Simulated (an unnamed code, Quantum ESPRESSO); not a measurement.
# Sr(100), 5 layers against a metal electrode, part 2 of 6

How does the Fermi level of Sr(100), 5 layers move as charge is added against a counter-electrode?

Quantum ESPRESSO 7.5; plane-wave DFT, LDA, GBRV ultrasoft pseudopotentials; geometry by the unnamed code with PAW datasets.

So far. Step 2 (Relaxation with the unnamed code):  Held were the atoms numbered 1, 2 and 3; the forces quoted are those on the free ones.

### 3. SCF with pw.x: charge -0.0554 e

ESM with bc3 puts vacuum below and a metal electrode at the cell's upper end, z = c/2, which holds the counter charge and sets the zero of potential. tot_charge counts missing electrons, so a negative value adds electrons. The energies and forces that the log prints for charged cells are not used here.

Level of this step: plane-wave DFT, LDA, GBRV ultrasoft pseudopotentials (Quantum ESPRESSO 7.5).

q0.in

```
&control
  prefix = 'q0'
  outdir = './out'
  pseudo_dir = './pseudo'
  calculation = 'scf'
  tprnfor = .true.
/
&system
  ibrav = 0
  nat = 5
  ntyp = 1
  ecutwfc = 40
  ecutrho = 200
  occupations = 'smearing'
  smearing = 'mv'
  degauss = 0.02
  assume_isolated = 'esm'
  esm_bc = 'bc3'
  tot_charge = -0.0554
/
&electrons
  conv_thr = 1e-08
  mixing_beta = 0.4
  electron_maxstep = 120
  mixing_mode = 'local-TF'
/
ATOMIC_SPECIES
  Sr  87.6200  sr_lda_v1.uspp.F.UPF
CELL_PARAMETERS angstrom
  4.29920922960000 0.00000000000000 0.00000000000000
  0.00000000000000 4.29920922960000 0.00000000000000
  0.00000000000000 0.00000000000000 27.16000000000000
ATOMIC_POSITIONS crystal
  Sr  0.000000000000 0.000000000000 -0.165647098855
  Sr  0.500000000000 0.500000000000 -0.053717791055
  Sr  0.000000000000 0.000000000000 0.058211516745
  Sr  0.500000000000 0.500000000000 0.168108804200
  Sr  0.000000000000 0.000000000000 0.276103652610
K_POINTS automatic
  6 6 1 0 0 0
```

Launch:

```bash
> OMP_NUM_THREADS=1 mpirun -n 4 pw.x -nk 2 -in q0.in > q0.out
```

The log of the run:

```text
Program PWSCF v.7.5 starts
[citation notice left out]

     Parallel version (MPI & OpenMP), running on       4 processor cores
     Number of MPI processes:                 4
     Threads/MPI process:                     1

     MPI processes distributed on     1 nodes
[...]
Current dimensions of program PWSCF are:
     Max number of different atomic species (ntypx) = 10
     Max number of k-points (npk) =  40000
     Max angular momentum in pseudopotentials (lmaxx) =  4
     Message from routine setup:
     using ibrav=0 with symmetry is DISCOURAGED, use correct ibrav instead

     K-points division:     npool     =       2
     R & G space division:  proc/nbgrp/npool/nimage =       2
     Subspace diagonalization in iterative solution of the eigenvalue problem:
     a serial algorithm will be used

     Parallelization info
     --------------------
     sticks:   dense  smooth     PW     G-vecs:    dense   smooth      PW
     Min         524     422    120                80936    57968    9222
     Max         525     423    121                80943    57979    9251
     Sum        1049     845    241               161879   115947   18473

     Using Slab Decomposition

     bravais-lattice index     =            0
     lattice parameter (alat)  =       8.1243  a.u.
     unit-cell volume          =    3387.6890 (a.u.)^3
     number of atoms/cell      =            5
     number of atomic types    =            1
     number of electrons       =        50.06
     number of Kohn-Sham states=           30
     kinetic-energy cutoff     =      40.0000  Ry
     charge density cutoff     =     200.0000  Ry
     scf convergence threshold =      1.0E-08
     mixing beta               =       0.4000
     number of iterations used =            8  local-TF  mixing
     Exchange-correlation= SLA  PZ   NOGX NOGC
                           (   1   1   0   0   0   0   0)

     Effective Screening Medium Method
     =================================
     Boundary Conditions: Vacuum-Slab-Metal
     total charge in unit cell        =  -0.0554
     grid points for fit at edges     =        4

     celldm(1)=   8.124328  celldm(2)=   0.000000  celldm(3)=   0.000000
     celldm(4)=   0.000000  celldm(5)=   0.000000  celldm(6)=   0.000000

     crystal axes: (cart. coord. in units of alat)
               a(1) = (   1.000000   0.000000   0.000000 )
               a(2) = (   0.000000   1.000000   0.000000 )
               a(3) = (   0.000000   0.000000   6.317441 )

     reciprocal axes: (cart. coord. in units 2 pi/alat)
               b(1) = (  1.000000  0.000000  0.000000 )
               b(2) = (  0.000000  1.000000  0.000000 )
               b(3) = (  0.000000  0.000000  0.158292 )

     PseudoPot. # 1 for Sr read from file:
     ./pseudo/sr_lda_v1.uspp.F.UPF
     Pseudo is Ultrasoft + core correction, Zval = 10.0
     Generated by new atomic code, or converted to UPF format
     Using radial grid of  883 points,  6 beta functions with:
                l(1) =   0
                l(2) =   0
                l(3) =   1
                l(4) =   1
                l(5) =   2
                l(6) =   2
     Q(r) pseudized with  6 coefficients,  rinner =    1.400   1.400   1.400
                                                       1.400   1.400

     atomic species   valence    mass     pseudopotential
     Sr               10.00    87.62000     Sr( 1.00)

      8 Sym. Ops. (no inversion) found

   Cartesian axes

     site n.     atom                  positions (alat units)
         1        Sr     tau(   1) = (   0.0000000   0.0000000  -1.0464657  )
         2        Sr     tau(   2) = (   0.5000000   0.5000000  -0.3393590  )
         3        Sr     tau(   3) = (   0.0000000   0.0000000   0.3677478  )
         4        Sr     tau(   4) = (   0.5000000   0.5000000   1.0620174  )
         5        Sr     tau(   5) = (   0.0000000   0.0000000   1.7442685  )

     number of k points=    10  Marzari-Vanderbilt smearing, width (Ry)=  0.0200
                       cart. coord. in units 2pi/alat
        k(    1) = (   0.0000000   0.0000000   0.0000000), wk =   0.0555556
        k(    2) = (   0.0000000   0.1666667   0.0000000), wk =   0.2222222
        k(    3) = (   0.0000000   0.3333333   0.0000000), wk =   0.2222222
        k(    4) = (   0.0000000  -0.5000000   0.0000000), wk =   0.1111111
        k(    5) = (   0.1666667   0.1666667   0.0000000), wk =   0.2222222
        k(    6) = (   0.1666667   0.3333333   0.0000000), wk =   0.4444444
        k(    7) = (   0.1666667  -0.5000000   0.0000000), wk =   0.2222222
        k(    8) = (   0.3333333   0.3333333   0.0000000), wk =   0.2222222
        k(    9) = (   0.3333333  -0.5000000   0.0000000), wk =   0.2222222
        k(   10) = (  -0.5000000  -0.5000000   0.0000000), wk =   0.0555556

     Dense  grid:   161879 G-vectors     FFT dimensions: (  40,  40, 240)

     Smooth grid:   115947 G-vectors     FFT dimensions: (  36,  36, 216)

     Check: negative core charge=   -0.000001

     Initial potential from superposition of free atoms

     starting charge      49.8648, renormalised to      50.0554

     negative rho (up, down):  3.088E-01 0.000E+00
     Starting wfcs are   65 randomized atomic wfcs

     Self-consistent Calculation

     iteration #  1     ecut=    40.00 Ry     beta= 0.40
     Davidson diagonalization with overlap
     ethr =  1.00E-02,  avg # of iterations =  2.0

     negative rho (up, down):  3.187E-01 0.000E+00

     total energy              =    -350.80901767 Ry
     estimated scf accuracy    <      16.73364831 Ry

     iteration #  2     ecut=    40.00 Ry     beta= 0.40
[...]
negative rho (up, down):  3.179E-01 0.000E+00

[...]
total energy              =    -350.91597257 Ry
     estimated scf accuracy    <       1.85157113 Ry

     iteration #  3     ecut=    40.00 Ry     beta= 0.40
[...]
negative rho (up, down):  3.165E-01 0.000E+00

[...]
total energy              =    -350.89954149 Ry
     estimated scf accuracy    <       1.05866149 Ry

     iteration #  4     ecut=    40.00 Ry     beta= 0.40
[...]
negative rho (up, down):  3.143E-01 0.000E+00

[...]
total energy              =    -350.72856460 Ry
[...]
total energy              =    -351.15549527 Ry
     estimated scf accuracy    <       4.34390466 Ry

     iteration #  9     ecut=    40.00 Ry     beta= 0.40
[...]
negative rho (up, down):  3.155E-01 0.000E+00

[...]
total energy              =    -350.95428354 Ry
     estimated scf accuracy    <       5.55690670 Ry

     iteration # 10     ecut=    40.00 Ry     beta= 0.40
[...]
negative rho (up, down):  3.175E-01 0.000E+00

[...]
total energy              =    -350.80664047 Ry
     estimated scf accuracy    <       2.36176018 Ry

     iteration # 11     ecut=    40.00 Ry     beta= 0.40
[...]
negative rho (up, down):  3.173E-01 0.000E+00

[...]
total energy              =    -350.92799560 Ry
     estimated scf accuracy    <       0.44227072 Ry

     iteration # 12     ecut=    40.00 Ry     beta= 0.40
[...]
negative rho (up, down):  3.193E-01 0.000E+00

[...]
total energy              =    -350.97917783 Ry
     estimated scf accuracy    <       0.10566340 Ry

[... 26 further iterations ...]
     iteration # 39     ecut=    40.00 Ry     beta= 0.40
[...]
c_bands:  2 eigenvalues not converged
     c_bands:  1 eigenvalues not converged
     c_bands:  3 eigenvalues not converged
     c_bands:  1 eigenvalues not converged
[...]
negative rho (up, down):  3.206E-01 0.000E+00

[...]
total energy              =    -350.97492117 Ry
     estimated scf accuracy    <       0.00000143 Ry

     iteration # 40     ecut=    40.00 Ry     beta= 0.40
[...]
c_bands:  1 eigenvalues not converged
     c_bands:  1 eigenvalues not converged
[...]
negative rho (up, down):  3.206E-01 0.000E+00

[...]
total energy              =    -350.97480968 Ry
     estimated scf accuracy    <       0.00000114 Ry

     iteration # 41     ecut=    40.00 Ry     beta= 0.40
[...]
c_bands:  1 eigenvalues not converged
[...]
negative rho (up, down):  3.206E-01 0.000E+00

[...]
total energy              =    -350.97482811 Ry
     estimated scf accuracy    <       0.00000071 Ry

     iteration # 42     ecut=    40.00 Ry     beta= 0.40
[...]
negative rho (up, down):  3.206E-01 0.000E+00

[...]
total energy              =    -350.97483242 Ry
     estimated scf accuracy    <       0.00000022 Ry

     iteration # 43     ecut=    40.00 Ry     beta= 0.40
[...]
negative rho (up, down):  3.206E-01 0.000E+00

[...]
total energy              =    -350.97483519 Ry
     estimated scf accuracy    <       0.00000009 Ry

     iteration # 44     ecut=    40.00 Ry     beta= 0.40
[...]
negative rho (up, down):  3.206E-01 0.000E+00

[...]
total energy              =    -350.97483243 Ry
     estimated scf accuracy    <       0.00000003 Ry

     iteration # 45     ecut=    40.00 Ry     beta= 0.40
[...]
c_bands:  1 eigenvalues not converged
[...]
negative rho (up, down):  3.206E-01 0.000E+00

[...]
total energy              =    -350.97482423 Ry
     estimated scf accuracy    <       0.00000001 Ry

     iteration # 46     ecut=    40.00 Ry     beta= 0.40
[...]
c_bands:  2 eigenvalues not converged
[...]
negative rho (up, down):  3.206E-01 0.000E+00

[...]
total energy              =    -350.97482283 Ry
     estimated scf accuracy    <       0.00000003 Ry

     iteration # 47     ecut=    40.00 Ry     beta= 0.40
[...]
negative rho (up, down):  3.206E-01 0.000E+00

[...]
total energy              =    -350.97481662 Ry
     estimated scf accuracy    <       0.00000002 Ry

     iteration # 48     ecut=    40.00 Ry     beta= 0.40
[...]
negative rho (up, down):  3.206E-01 0.000E+00

[...]
End of self-consistent calculation

          k = 0.0000 0.0000 0.0000 ( 14483 PWs)   bands (ev):

   -38.0131 -37.9520 -37.4795 -37.4401 -37.3798 -20.0477 -19.9874 -19.9341
   -19.9341 -19.8794 -19.8794 -19.5368 -19.4452 -19.4452 -19.4402 -19.3899
   -19.3899 -19.3789 -19.3347 -19.3347  -4.4448  -4.0429  -3.3889  -2.5672
    -1.8589  -0.7544  -0.5870  -0.4828  -0.4051  -0.0159

          k = 0.0000 0.1667 0.0000 ( 14475 PWs)   bands (ev):

   -38.0121 -37.9510 -37.4782 -37.4391 -37.3788 -20.0451 -19.9848 -19.9587
   -19.9320 -19.9044 -19.8772 -19.5314 -19.4827 -19.4411 -19.4284 -19.4165
   -19.3890 -19.3774 -19.3561 -19.3338  -4.1584  -3.7707  -3.1355  -2.3293
    -1.6168  -0.6378  -0.5611  -0.4253  -0.3778  -0.0710

          k = 0.0000 0.3333 0.0000 ( 14464 PWs)   bands (ev):

   -38.0100 -37.9489 -37.4757 -37.4372 -37.3768 -20.0401 -20.0071 -19.9798
   -19.9536 -19.9278 -19.8729 -19.5344 -19.5285 -19.4552 -19.4342 -19.4323
   -19.3938 -19.3878 -19.3783 -19.3319  -3.3666  -3.0395  -2.5014  -1.8202
    -1.2336  -0.9098  -0.7760  -0.4680  -0.3465  -0.0967

          k = 0.0000-0.5000 0.0000 ( 14452 PWs)   bands (ev):

   -38.0089 -37.9478 -37.4745 -37.4363 -37.3758 -20.0376 -20.0310 -19.9779
   -19.9773 -19.9257 -19.8707 -19.5584 -19.5361 -19.4708 -19.4359 -19.4275
   -19.4077 -19.3875 -19.3805 -19.3310  -2.2783  -2.2426  -2.1708  -2.0517
    -2.0027  -0.8408  -0.7180  -0.6100  -0.4781  -0.2005

          k = 0.1667 0.1667 0.0000 ( 14461 PWs)   bands (ev):

   -38.0110 -37.9499 -37.4770 -37.4381 -37.3778 -20.0425 -19.9821 -19.9571
   -19.9555 -19.9029 -19.9011 -19.5255 -19.4830 -19.4698 -19.4251 -19.4141
   -19.4106 -19.3782 -19.3556 -19.3546  -3.8789  -3.5013  -2.8794  -2.0872
    -1.3894  -0.5047  -0.4683  -0.3463  -0.3296   0.0935

          k = 0.1667 0.3333 0.0000 ( 14453 PWs)   bands (ev):

   -38.0089 -37.9478 -37.4746 -37.4362 -37.3757 -20.0373 -20.0044 -19.9768
   -19.9517 -19.9507 -19.8972 -19.5289 -19.5204 -19.4718 -19.4479 -19.4273
   -19.4124 -19.3934 -19.3794 -19.3540  -3.1118  -2.7802  -2.2351  -1.5462
    -0.9619  -0.8726  -0.7107  -0.4152  -0.3277  -0.0792

[...]
the Fermi energy is    -0.9165 ev

!    total energy              =    -350.97478765 Ry
     estimated scf accuracy    <          4.1E-09 Ry
     smearing contrib. (-TS)   =      -0.00631555 Ry
     internal energy E=F+TS    =    -350.96847210 Ry

     The total energy is F=E-TS. E is the sum of the following terms:
     one-electron contribution =  -17362.68702143 Ry
     hartree contribution      =    8674.88192473 Ry
     xc contribution           =     -90.15079877 Ry
     ewald contribution        =    8426.98742337 Ry

     convergence has been achieved in  48 iterations

     negative rho (up, down):  3.206E-01 0.000E+00

     Forces acting on atoms (cartesian axes, Ry/au):

     atom    1 type  1   force =     0.00000000    0.00000000    0.00895302
     atom    2 type  1   force =     0.00000000    0.00000000   -0.00218093
     atom    3 type  1   force =     0.00000000    0.00000000   -0.00116428
     atom    4 type  1   force =     0.00000000    0.00000000   -0.00000404
     atom    5 type  1   force =     0.00000000    0.00000000   -0.00578660

     Total force =     0.010943     Total SCF correction =     0.000169

[...]
=------------------------------------------------------------------------------=
   JOB DONE.
=------------------------------------------------------------------------------=
[...]
```

Numbers from this step:

| Property | Result |
| --- | --- |
| Fermi energy | -0.9165 eV |
| slope of the potential below | -0.004957 eV/Å |
| vacuum line at the lower end of the cell, over the Fermi level | 2.681 eV |
| slope of the potential above | -0.5336 eV/Å |
| vacuum line at the upper end of the cell, over the Fermi level | 0.9187 eV |

The potential energy, planar mean oscillates, so the rows of the table below give means over windows of 3 Å about each position, cut where the curve ends. Its maxima inside the range that stand out by 2 % of the span (Å: eV): -2.9: 1.01, 0.1: 0.929, 3.1: 0.815, 6.0: 0.761, 10.3: 2.34. Its minima: -4.5: -12.5, -1.5: -12.1, 1.6: -12.1, 4.5: -12.0, 7.5: -12.4.

Electrostatic potential energy of an electron; zero at the Fermi level. The potential energy, planar mean by z; means over each step:

```tsv
z (Å)	potential energy, planar mean (eV)
-12.08	2.68
-9.08	2.65
-6.08	-0.659
-3.08	-3.75
-0.08	-3.72
2.92	-3.97
5.92	-4.23
8.92	-1.42
11.92	1.75
```

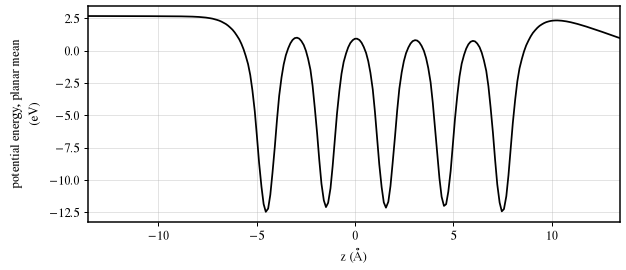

Potential energy, planar mean against z.

The run needed 48 iterations to bring the estimated error under 1e-08 Ry.

Inside the slab this potential holds the local part of the pseudopotentials, which can be repulsive at the nuclei; only its value in the vacuum has a meaning of its own.

Gauss's law asks for a slope of 180.95 q/A = -0.542 eV/Å in the gap; the run gives -0.534.

(Part 2 of 6 ends here.)

[Logs are printed without paths, hosts, clocks, repeated set-up lines and the standing remarks that a program may print on its own settings, such as how far it seeks lower states.]

[Hosts, paths, dates, database ids (printed as entryN), source tags and the programs' standing remarks are cut or masked in the printed files.]

[Maps of the electrostatic potential energy from the unnamed code leave out the sawtooth potential of an applied field or a dipole correction, so their vacuum need not be flat; planar profiles and work functions include it.]
